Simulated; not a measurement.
Geometry relaxation, with input and output: Y2Al (part 1 of 2)

- system: Y2Al (C2/m, 6 atoms in the cell)
- method: DFT PBE, scalar-relativistic, plane waves, PAW, no spin polarisation

The structure was made by a generator, so it may or may not be a known phase. Figures and captions count atoms from 1; the log counts them from 0 in places.

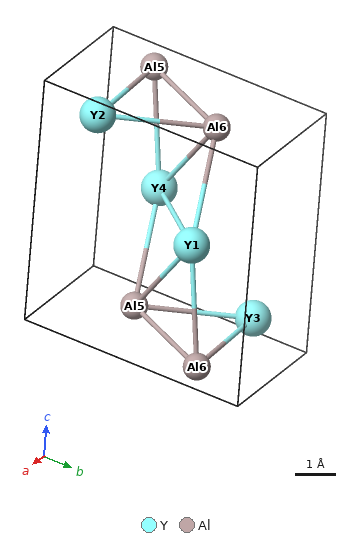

Fig. 1: The input geometry (ball-and-stick view of the reduced cell, seen slightly off an axis; atoms are numbered from 1 in the order of the input). An atom can appear more than once, as a periodic image.

**Input**
```yaml
crystal:
  lattice:
    - [5.1211857, -3.211921, 0.0]
    - [5.1211857, 3.211921, 0.0]
    - [-5.0662923, 0.0, 5.1339888]
  atoms:
    - { symbol: "Y", position: [0.683592, 0.683592, 0.522663] }
    - { symbol: "Y", position: [0.16181, 0.16181, 0.843199] }
    - { symbol: "Y", position: [0.83819, 0.83819, 0.156801] }
    - { symbol: "Y", position: [0.316408, 0.316408, 0.477337] }
    - { symbol: Al, position: [0.283373, 0.716627, 0.0] }
    - { symbol: Al, position: [0.716627, 0.283373, 0.0] }
basis:
  ecutwfc: 420
kpoints:
  mp_grid: { grid: [8, 8, 8] }
hamiltonian:
  xc: pbe
scf:
  occupations: { method: fermi_dirac, width: 0.15 }
output:
  forces: true
  stress: true
  eigenvalues: true
relax:
  adjacent_minimum: "off"
  f_tol: 0.001
  max_steps: 60
  cell: { stress_tol: 0.01 }
```

Machine: 4 threads of Arm Neoverse V2, 24 GiB of memory available, shared host.

Launched with:
```bash
dft run input.yaml --threads 4 --pin off --max-ram 8192MiB --backend cpu --events-out ev --progress --plain --runs-dir out
```

**What the program printed**
```
band count auto-derived: 32 (N_el = 50.0; filled up to band 25; 31 by the electrons, moments and atoms)
Engine: dft, aarch64-unknown-linux-gnu
Pseudopotentials: kind: paw
Pseudopotential: Y, paw, valence charge 11, recommended cutoff 420 eV (normal), Y.paw
Pseudopotential: Al, paw, valence charge 3, recommended cutoff 420 eV (normal), Al.paw
Functional definition: PBE
  parameter kappa = 0.804
  parameter beta = 0.06672455060314922
  exchange = pbe_x(kappa = kappa, mu = beta*pi^2/3)
  correlation = pbe_c(beta = beta)
Crystal: 6 atoms, lattice volume = 168.896 Å³
Basis set: ecut = 420 eV, 3261 PW (Γ), exchange–correlation on 90×90×100 points (8 copies of the dense FFT grid, shifted against one another)
Bands: 32, of which v1, the nominal top of the filled ones, is band 25 counted from 1 (24 counted from 0)
Symmetry: 4 space group operations
Space group: C2/m (ITA 12), of the structure as read, at distance tolerance 5.5e-5 Å
k-points: 150 of 512
Non-local potential: Y, projectors of the file, l = 0: 3, l = 1: 2, l = 2: 2, l = 3: 1
Non-local potential: Al, projectors of the file, l = 0: 2, l = 1: 2, l = 2: 1
PAW form: soft (Blöchl's): semilocal exchange-correlation on the pseudo side does not see the compensation charge
PAW one-centre angular grid: Y, 590 points (default); XC on 64 Gauss nodes
PAW one-centre angular grid: Al, 110 points (default); XC on 64 Gauss nodes
Initial density: superposition of atomic densities (neutral atoms: chi_scale 0, normalization atom), corrected by the library's trained network
Initial wavefunctions: pseudopotential atomic-orbital guess
Functional: x = pbe(κ = 0.804, μ = 0.2195149727645171), c = pbe(β = 0.06672455060314922)
SCF iter   1: F=—  HF=-16471.460815 eV  |F-HF|=—  |Δ(HF+E_count)|=         —  Δρ=2.43e-3  dr2=1.38e-2  ethr=1.77e-3  ⟨swp⟩=5.8  Hψ=20585  notcnv=0
preconditioner: auto → Kerker (q_TF=auto, 2.227 Å⁻¹)  [metal: Δε(μ)=0.003 eV  Ē_g=3.091 eV  σ=0.150 eV  W_gap=0.01  n_scr=34 (ndim 8)  ℏωp=12.1 eV  f_vac=0.000  D(μ)=8.40/eV (n_scr^D=70)]
SCF iter   2: F=—  HF=-16471.462752 eV  |F-HF|=—  |Δ(HF+E_count)|=   1.94e-3  Δρ=1.60e-3  dr2=6.03e-3  ethr=2.77e-5  ⟨swp⟩=1.5  Hψ=6317  notcnv=0
SCF iter   3: F=—  HF=-16471.462907 eV  |F-HF|=—  |Δ(HF+E_count)|=   1.55e-4  Δρ=2.67e-4  dr2=2.07e-4  ethr=1.21e-5  ⟨swp⟩=2.4  Hψ=6040  notcnv=0
SCF iter   4: F=—  HF=-16471.462886 eV  |F-HF|=—  |Δ(HF+E_count)|=   2.10e-5  Δρ=1.05e-4  dr2=2.35e-5  ethr=4.14e-7  ⟨swp⟩=1.7  Hψ=5874  notcnv=0
SCF iter   5: F=—  HF=-16471.462997 eV  |F-HF|=—  |Δ(HF+E_count)|=   1.12e-4  Δρ=1.68e-5  dr2=8.71e-7  ethr=4.69e-8  ⟨swp⟩=2.0  Hψ=5981  notcnv=0
SCF iter   6: F=-16471.462997 eV  HF=-16471.462997 eV  |F-HF|=3.91e-8  |Δ(HF+E_count)|=   6.43e-8  Δρ=5.40e-6  dr2=9.56e-8  ethr=2.00e-10  ⟨swp⟩=5.8  Hψ=18054  notcnv=0
SCF 1 converged in 6 iterations: F = -16471.462997 eV  dr2 = 9.56e-8
  greatest PAW one-centre occupation: 0.993 electrons in one spin orbital (limit 2), on the Y atom at site 3 (counted from 0), in its partial waves of l = 0
relax step   1: F+E_penalty+E_count = -16471.46299733 eV  Δ(F+E_penalty+E_count) = +0.000e0 eV  max|allowed force component| = 6.877e-2 eV/Å  Δτ_max = 0.0000 Å  P = +0.123 GPa  Ω = 168.896 Å³  (6 SCF iters, dr2 threshold 1.00e-7 eV, accepted)
Crystal: 6 atoms, lattice volume = 168.801 Å³
Basis set: ecut = 420 eV, 3267 PW (Γ), exchange–correlation on 90×90×100 points (8 copies of the dense FFT grid, shifted against one another)
Initial density: handed on by an earlier stage of this run
Initial wavefunctions: those handed on with the density
iter 1 solved again at ethr=6.77e-6 eV; its pass at ethr=3.10e-3 eV (dr2=3.38e-3 eV) is discarded
SCF iter   1: F=—  HF=-16471.468854 eV  |F-HF|=—  |Δ(HF+E_count)|=         —  Δρ=8.41e-4  dr2=3.41e-3  ethr=6.77e-6  ⟨swp⟩=2.1  Hψ=26840  notcnv=0
preconditioner: auto → Kerker (q_TF=auto, 2.228 Å⁻¹)  [metal: Δε(μ)=0.004 eV  Ē_g=3.076 eV  σ=0.150 eV  W_gap=0.01  n_scr=34 (ndim 8)  ℏωp=12.1 eV  f_vac=0.000  D(μ)=8.68/eV (n_scr^D=70)]
SCF iter   2: F=—  HF=-16471.468413 eV  |F-HF|=—  |Δ(HF+E_count)|=   4.41e-4  Δρ=4.86e-4  dr2=1.00e-3  ethr=6.77e-6  ⟨swp⟩=1.1  Hψ=4808  notcnv=0
SCF iter   3: F=—  HF=-16471.468230 eV  |F-HF|=—  |Δ(HF+E_count)|=   1.83e-4  Δρ=9.83e-5  dr2=3.28e-5  ethr=2.00e-6  ⟨swp⟩=2.0  Hψ=5710  notcnv=0
SCF iter   4: F=—  HF=-16471.468339 eV  |F-HF|=—  |Δ(HF+E_count)|=   1.09e-4  Δρ=1.92e-5  dr2=1.18e-6  ethr=6.55e-8  ⟨swp⟩=2.0  Hψ=6019  notcnv=0
SCF iter   5: F=-16471.468338 eV  HF=-16471.468338 eV  |F-HF|=1.50e-8  |Δ(HF+E_count)|=   1.98e-7  Δρ=3.69e-6  dr2=3.79e-8  ethr=6.04e-10  ⟨swp⟩=5.8  Hψ=18680  notcnv=0
SCF 2 converged in 5 iterations: F = -16471.468338 eV  dr2 = 3.79e-8
[... from here on the iterations of each SCF are left out, up to the last one ...]
relax step   2: F+E_penalty+E_count = -16471.46833834 eV  Δ(F+E_penalty+E_count) = -5.341e-3 eV  max|allowed force component| = 4.070e-2 eV/Å  Δτ_max = 0.0178 Å  P = +0.098 GPa  Ω = 168.801 Å³  energy of the carried Pulay correction = +9.623e-6 eV  (5 SCF iters, dr2 threshold 3.02e-7 eV, accepted)
Crystal: 6 atoms, lattice volume = 169.434 Å³
Basis set: ecut = 420 eV, 3287 PW (Γ), exchange–correlation on 90×90×100 points (8 copies of the dense FFT grid, shifted against one another)
preconditioner: auto → Kerker (q_TF=auto, 2.226 Å⁻¹)  [metal: Δε(μ)=0.002 eV  Ē_g=3.075 eV  σ=0.150 eV  W_gap=0.00  n_scr=34 (ndim 8)  ℏωp=12.1 eV  f_vac=0.000  D(μ)=8.80/eV (n_scr^D=70)]
SCF 3 converged in 5 iterations: F = -16471.469535 eV  dr2 = 7.65e-9
relax step   3: F+E_penalty+E_count = -16471.46953500 eV  Δ(F+E_penalty+E_count) = -1.197e-3 eV  max|allowed force component| = 2.270e-2 eV/Å  Δτ_max = 0.0192 Å  P = -0.068 GPa  Ω = 169.434 Å³  energy of the carried Pulay correction = -5.425e-5 eV  (5 SCF iters, dr2 threshold 1.04e-7 eV, accepted)
Crystal: 6 atoms, lattice volume = 169.211 Å³
Basis set: ecut = 420 eV, 3271 PW (Γ), exchange–correlation on 90×90×100 points (8 copies of the dense FFT grid, shifted against one another)
preconditioner: auto → Kerker (q_TF=auto, 2.227 Å⁻¹)  [metal: Δε(μ)=0.002 eV  Ē_g=3.073 eV  σ=0.150 eV  W_gap=0.00  n_scr=34 (ndim 8)  ℏωp=12.1 eV  f_vac=0.000  D(μ)=8.81/eV (n_scr^D=70)]
SCF 4 converged in 5 iterations: F = -16471.469733 eV  dr2 = 2.19e-8
relax step   4: F+E_penalty+E_count = -16471.46973305 eV  Δ(F+E_penalty+E_count) = -1.980e-4 eV  max|allowed force component| = 2.239e-2 eV/Å  Δτ_max = 0.0180 Å  P = -0.016 GPa  Ω = 169.211 Å³  energy of the carried Pulay correction = -3.176e-5 eV  (5 SCF iters, dr2 threshold 5.39e-8 eV, accepted)
Crystal: 6 atoms, lattice volume = 168.975 Å³
preconditioner: auto → Kerker (q_TF=auto, 2.227 Å⁻¹)  [metal: Δε(μ)=0.003 eV  Ē_g=3.078 eV  σ=0.150 eV  W_gap=0.00  n_scr=34 (ndim 8)  ℏωp=12.1 eV  f_vac=0.000  D(μ)=8.80/eV (n_scr^D=70)]
SCF 5 converged in 6 iterations: F = -16471.470934 eV  dr2 = 2.39e-9
relax step   5: F+E_penalty+E_count = -16471.47093382 eV  Δ(F+E_penalty+E_count) = -1.201e-3 eV  max|allowed force component| = 4.242e-3 eV/Å  Δτ_max = 0.0145 Å  P = +0.021 GPa  Ω = 168.975 Å³  energy of the carried Pulay correction = -7.982e-6 eV  (6 SCF iters, dr2 threshold 4.98e-8 eV, accepted)
Crystal: 6 atoms, lattice volume = 167.696 Å³
Basis set: ecut = 420 eV, 3257 PW (Γ), exchange–correlation on 90×90×100 points (8 copies of the dense FFT grid, shifted against one another)
preconditioner: auto → Kerker (q_TF=auto, 2.230 Å⁻¹)  [metal: Δε(μ)=0.001 eV  Ē_g=3.100 eV  σ=0.150 eV  W_gap=0.00  n_scr=30 (ndim 8)  ℏωp=12.2 eV  f_vac=0.000  D(μ)=8.45/eV (n_scr^D=70)]
SCF 6 converged in 7 iterations: F = -16471.465337 eV  dr2 = 1.12e-9
relax step   6: F+E_penalty+E_count = -16471.46533651 eV  Δ(F+E_penalty+E_count) = +5.597e-3 eV  max|allowed force component| = 8.377e-2 eV/Å  Δτ_max = 0.0786 Å  P = +0.058 GPa  Ω = 167.696 Å³  energy of the carried Pulay correction = +1.218e-4 eV  (7 SCF iters, dr2 threshold 1.11e-8 eV, rejected (line search))
Crystal: 6 atoms, lattice volume = 168.548 Å³
Basis set: ecut = 420 eV, 3297 PW (Γ), exchange–correlation on 90×90×100 points (8 copies of the dense FFT grid, shifted against one another)
preconditioner: auto → Kerker (q_TF=auto, 2.228 Å⁻¹)  [metal: Δε(μ)=0.000 eV  Ē_g=3.101 eV  σ=0.150 eV  W_gap=0.00  n_scr=34 (ndim 8)  ℏωp=12.1 eV  f_vac=0.000  D(μ)=8.59/eV (n_scr^D=70)]
SCF 7 converged in 9 iterations: F = -16471.473656 eV  dr2 = 1.21e-12
relax step   7: F+E_penalty+E_count = -16471.47365633 eV  Δ(F+E_penalty+E_count) = -2.723e-3 eV  max|allowed force component| = 3.273e-3 eV/Å  Δτ_max = 0.0338 Å  P = +0.016 GPa  Ω = 168.548 Å³  energy of the carried Pulay correction = +3.524e-5 eV  (9 SCF iters, accepted)
Crystal: 6 atoms, lattice volume = 168.377 Å³
Basis set: ecut = 420 eV, 3295 PW (Γ), exchange–correlation on 90×90×100 points (8 copies of the dense FFT grid, shifted against one another)
preconditioner: auto → Kerker (q_TF=auto, 2.228 Å⁻¹)  [metal: Δε(μ)=0.001 eV  Ē_g=3.094 eV  σ=0.150 eV  W_gap=0.00  n_scr=30 (ndim 8)  ℏωp=12.1 eV  f_vac=0.000  D(μ)=8.54/eV (n_scr^D=70)]
SCF 8 converged in 6 iterations: F = -16471.474361 eV  dr2 = 1.91e-9
relax step   8: F+E_penalty+E_count = -16471.47436077 eV  Δ(F+E_penalty+E_count) = -7.044e-4 eV  max|allowed force component| = 5.770e-3 eV/Å  Δτ_max = 0.0149 Å  P = -0.017 GPa  Ω = 168.377 Å³  energy of the carried Pulay correction = +5.261e-5 eV  (6 SCF iters, dr2 threshold 1.00e-8 eV, accepted)
Crystal: 6 atoms, lattice volume = 168.073 Å³
preconditioner: auto → Kerker (q_TF=auto, 2.229 Å⁻¹)  [metal: Δε(μ)=0.004 eV  Ē_g=3.103 eV  σ=0.150 eV  W_gap=0.01  n_scr=30 (ndim 8)  ℏωp=12.2 eV  f_vac=0.000  D(μ)=8.47/eV (n_scr^D=70)]
SCF 9 converged in 6 iterations: F = -16471.474375 eV  dr2 = 3.81e-9
relax step   9: F+E_penalty+E_count = -16471.47437539 eV  Δ(F+E_penalty+E_count) = -1.463e-5 eV  max|allowed force component| = 2.097e-2 eV/Å  Δτ_max = 0.0092 Å  P = +0.036 GPa  Ω = 168.073 Å³  energy of the carried Pulay correction = +8.349e-5 eV  (6 SCF iters, dr2 threshold 1.06e-8 eV, rejected (line search))
Crystal: 6 atoms, lattice volume = 168.278 Å³
preconditioner: auto → Kerker (q_TF=auto, 2.229 Å⁻¹)  [metal: Δε(μ)=0.003 eV  Ē_g=3.102 eV  σ=0.150 eV  W_gap=0.01  n_scr=30 (ndim 8)  ℏωp=12.1 eV  f_vac=0.000  D(μ)=8.48/eV (n_scr^D=70)]
the search or the solves at the SCF's close seem to have found levels that the self-consistency loop had missed (the run counts 1). By its estimate they hold 1.33e-9 electrons. The energies and the density leave them out; if the run goes on with those levels, later outputs use occupations computed again with them
SCF 10 converged in 9 iterations: F = -16471.474492 eV  dr2 = 2.17e-13
relax step  10: F+E_penalty+E_count = -16471.47449158 eV  Δ(F+E_penalty+E_count) = -1.308e-4 eV  max|allowed force component| = 3.112e-3 eV/Å  Δτ_max = 0.0044 Å  P = -0.006 GPa  Ω = 168.278 Å³  energy of the carried Pulay correction = +6.266e-5 eV  (9 SCF iters, accepted)
Crystal: 6 atoms, lattice volume = 168.210 Å³
Basis set: ecut = 420 eV, 3291 PW (Γ), exchange–correlation on 90×90×100 points (8 copies of the dense FFT grid, shifted against one another)
preconditioner: auto → Kerker (q_TF=auto, 2.229 Å⁻¹)  [metal: Δε(μ)=0.001 eV  Ē_g=3.101 eV  σ=0.150 eV  W_gap=0.00  n_scr=30 (ndim 8)  ℏωp=12.1 eV  f_vac=0.000  D(μ)=8.48/eV (n_scr^D=70)]
SCF 11 converged in 6 iterations: F = -16471.474521 eV  dr2 = 6.18e-11
relax step  11: F+E_penalty+E_count = -16471.47452074 eV  Δ(F+E_penalty+E_count) = -2.917e-5 eV  max|allowed force component| = 4.914e-4 eV/Å  Δτ_max = 0.0022 Å  P = +0.001 GPa  Ω = 168.210 Å³  energy of the carried Pulay correction = +6.952e-5 eV  (6 SCF iters, dr2 threshold 1.57e-9 eV, accepted)
Crystal: 6 atoms, lattice volume = 168.204 Å³
preconditioner: auto → Kerker (q_TF=auto, 2.229 Å⁻¹)  [metal: Δε(μ)=0.002 eV  Ē_g=3.103 eV  σ=0.150 eV  W_gap=0.00  n_scr=30 (ndim 8)  ℏωp=12.1 eV  f_vac=0.000  D(μ)=8.46/eV (n_scr^D=70)]
SCF 12 converged in 7 iterations: F = -16471.474492 eV  dr2 = 1.72e-12
relax step  12: F+E_penalty+E_count = -16471.47449172 eV  Δ(F+E_penalty+E_count) = +2.903e-5 eV  max|allowed force component| = 9.870e-3 eV/Å  Δτ_max = 0.0019 Å  P = +0.001 GPa  Ω = 168.204 Å³  energy of the carried Pulay correction = +7.018e-5 eV  (7 SCF iters, rejected (line search))
Crystal: 6 atoms, lattice volume = 168.213 Å³
preconditioner: auto → Kerker (q_TF=auto, 2.229 Å⁻¹)  [metal: Δε(μ)=0.002 eV  Ē_g=3.101 eV  σ=0.150 eV  W_gap=0.00  n_scr=30 (ndim 8)  ℏωp=12.1 eV  f_vac=0.000  D(μ)=8.47/eV (n_scr^D=70)]
SCF 13 converged in 8 iterations: F = -16471.474521 eV  dr2 = 2.12e-13
relax step  13: F+E_penalty+E_count = -16471.47452124 eV  Δ(F+E_penalty+E_count) = -4.945e-7 eV  max|allowed force component| = 1.498e-3 eV/Å  Δτ_max = 0.0009 Å  P = -0.006 GPa  Ω = 168.213 Å³  energy of the carried Pulay correction = +6.926e-5 eV  (8 SCF iters, accepted)
Crystal: 6 atoms, lattice volume = 168.187 Å³
preconditioner: auto → Kerker (q_TF=auto, 2.229 Å⁻¹)  [metal: Δε(μ)=0.001 eV  Ē_g=3.102 eV  σ=0.150 eV  W_gap=0.00  n_scr=30 (ndim 8)  ℏωp=12.1 eV  f_vac=0.000  D(μ)=8.47/eV (n_scr^D=70)]
SCF 14 converged in 6 iterations: F = -16471.474523 eV  dr2 = 1.08e-11
relax step  14: F+E_penalty+E_count = -16471.47452269 eV  Δ(F+E_penalty+E_count) = -1.452e-6 eV  max|allowed force component| = 2.141e-3 eV/Å  Δτ_max = 0.0011 Å  P = +0.001 GPa  Ω = 168.187 Å³  energy of the carried Pulay correction = +7.191e-5 eV  (6 SCF iters, dr2 threshold 1.40e-10 eV, rejected (line search))
Crystal: 6 atoms, lattice volume = 168.189 Å³
SCF 15 converged in 7 iterations: F = -16471.474525 eV  dr2 = 2.40e-13
relax step  15: F+E_penalty+E_count = -16471.47452457 eV  Δ(F+E_penalty+E_count) = -3.330e-6 eV  max|allowed force component| = 3.219e-4 eV/Å  Δτ_max = 0.0003 Å  P = +0.003 GPa  Ω = 168.189 Å³  energy of the carried Pulay correction = +7.167e-5 eV  (7 SCF iters, accepted)
Basis set: ecut = 420 eV, 3287 PW (Γ), exchange–correlation on 90×90×96 points (8 copies of the dense FFT grid, shifted against one another)
Initial wavefunctions: pseudopotential atomic-orbital guess (no wavefunctions were taken with the density)
SCF 16 converged in 5 iterations: F = -16471.474892 eV  dr2 = 7.83e-13
relax step  16: F+E_penalty+E_count = -16471.47489233 eV  Δ(F+E_penalty+E_count) = -3.678e-4 eV  max|allowed force component| = 3.213e-4 eV/Å  Δτ_max = 0.0000 Å  P = +0.005 GPa  Ω = 168.189 Å³  stress off target by 1.51e-2 GPa  SCF on the basis re-selected at this cell (its energy is not comparable with the rows above)  (5 SCF iters)
basis re-selected at this cell: Δ(F+E_penalty+E_count) = -3.678e-4 eV, ΔP = +0.002 GPa vs the last step (what re-selecting the basis moved, of the pressure what is left beyond the Pulay correction that the steps carried, after the strain that the cell walked since its last selection, with what the two solves' SCF thresholds leave and, on support functions, any second-order correction that the steps lacked; it is no measure of the basis error at this ecutwfc). The dense FFT grid was sized anew with the basis: this SCF ran on 45×45×48 points, the steps before it on 45×45×50, so part of this shift can come from that change (see relax.cell in the input reference). This SCF's stress stands 1.51e-2 GPa from its target on what of the cell is left free (relax.cell.stress_tol is 1.00e-2 GPa) and its largest allowed force component is 3.21e-4 eV/Å (relax.f_tol is 1.00e-3 eV/Å): not within both, so this SCF does not close the relaxation
Crystal: 6 atoms, lattice volume = 168.174 Å³
preconditioner: auto → Kerker (q_TF=auto, 2.229 Å⁻¹)  [metal: Δε(μ)=0.001 eV  Ē_g=3.102 eV  σ=0.150 eV  W_gap=0.00  n_scr=30 (ndim 8)  ℏωp=12.1 eV  f_vac=0.000  D(μ)=8.46/eV (n_scr^D=70)]
SCF 17 converged in 6 iterations: F = -16471.474904 eV  dr2 = 4.80e-11
relax step  17: F+E_penalty+E_count = -16471.47490368 eV  Δ(F+E_penalty+E_count) = -1.135e-5 eV  max|allowed force component| = 1.223e-4 eV/Å  Δτ_max = 0.0013 Å  P = -0.000 GPa  Ω = 168.174 Å³  energy of the carried Pulay correction = +8.797e-7 eV  (6 SCF iters, dr2 threshold 5.71e-10 eV, accepted)
Crystal: 6 atoms, lattice volume = 168.162 Å³
Basis set: ecut = 420 eV, 3283 PW (Γ), exchange–correlation on 90×90×96 points (8 copies of the dense FFT grid, shifted against one another)
SCF 18 converged in 7 iterations: F = -16471.474906 eV  dr2 = 3.10e-13
relax step  18: F+E_penalty+E_count = -16471.47490569 eV  Δ(F+E_penalty+E_count) = -2.004e-6 eV  max|allowed force component| = 9.835e-5 eV/Å  Δτ_max = 0.0006 Å  P = -0.000 GPa  Ω = 168.162 Å³  energy of the carried Pulay correction = +1.900e-6 eV  (7 SCF iters, accepted)
iter 1 solved again at ethr=2.82e-7 eV; its pass at ethr=3.10e-3 eV (dr2=1.41e-4 eV) is discarded
SCF iter   1: F=—  HF=-16471.474774 eV  |F-HF|=—  |Δ(HF+E_count)|=         —  Δρ=1.27e-6  dr2=3.82e-10  ethr=2.82e-7  ⟨swp⟩=3.2  Hψ=32081  notcnv=0
eigensolver tolerance schedule: the retry pair's looser diagonalisation over-reported the residual by 369450.94 of it (diagonalisation noise at an unbounded share of the residual, at the tolerance the schedule requests for it); recorded, not acted on — ethr = c·dr2/N_el stays at c = 1.0e-1
SCF iter   2: F=—  HF=-16471.474905 eV  |F-HF|=—  |Δ(HF+E_count)|=   1.31e-4  Δρ=6.50e-7  dr2=7.58e-11  ethr=1.00e-12  ⟨swp⟩=4.5  Hψ=14654  notcnv=0
SCF iter   3: F=—  HF=-16471.474905 eV  |F-HF|=—  |Δ(HF+E_count)|=   1.49e-9  Δρ=3.36e-7  dr2=2.36e-11  ethr=1.00e-12  ⟨swp⟩=1.0  Hψ=4800  notcnv=0
SCF iter   4: F=-16471.474905 eV  HF=-16471.474905 eV  |F-HF|=3.64e-12  |Δ(HF+E_count)|=  5.31e-10  Δρ=1.95e-8  dr2=9.56e-13  ethr=1.00e-12  ⟨swp⟩=5.2  Hψ=21106  notcnv=0
SCF 19 converged in 4 iterations: F = -16471.474905 eV  dr2 = 9.56e-13
relax step  19: F+E_penalty+E_count = -16471.47490470 eV  Δ(F+E_penalty+E_count) = +9.899e-7 eV  max|allowed force component| = 9.841e-5 eV/Å  Δτ_max = 0.0000 Å  P = -0.000 GPa  Ω = 168.162 Å³  stress off target by 7.60e-4 GPa  SCF on the basis re-selected at this cell (its energy is not comparable with the rows above)  (4 SCF iters)
```

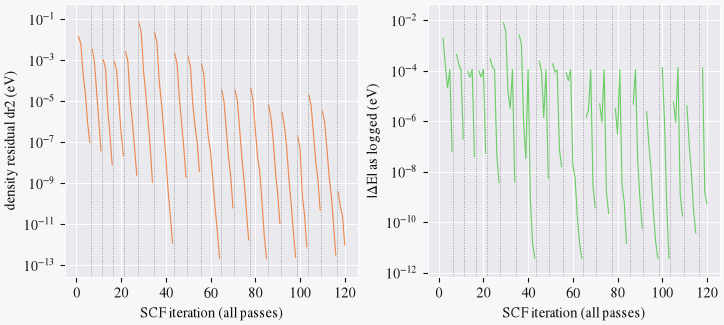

Fig. 2: Convergence of the self-consistent field: density residual dr2 and size of the energy change against the SCF iteration. The dotted lines part the SCF passes of the relaxation: geometry steps, rejected trials and re-solves on a re-selected basis. The 19 passes take 4 to 9 iterations each, 120 in all.

The PBE cell relaxation behind this (6 atoms in its input) took 3 min of wall time on 4 threads of Arm Neoverse V2. The machine was shared, so the time is rough. The program was a development build.
